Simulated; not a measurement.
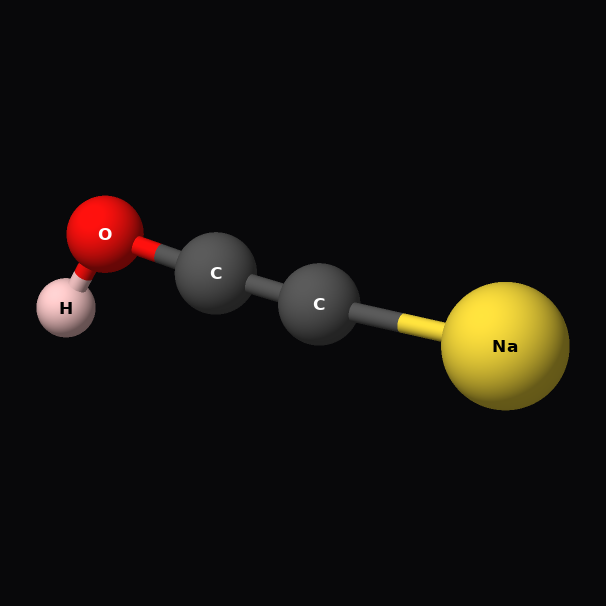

Ball-and-stick drawing of a structure. Every bond is drawn as one stick, whatever its order.

The computed structure is the end point of a PBE0-D4/def2-TZVP optimisation. No frequency run is at hand to confirm it as a minimum.

Identify the structure.

The molecule is C₂HNaO. All atoms lie on one plane. Coordination: 1 O bent; 2 C linear.

The PBE0-D4/def2-TZVP run behind this (5 atoms in its input) took 5.5 s (wall time) on 2 threads of AMD EPYC 9R45. The host was shared, and the program was a development build.
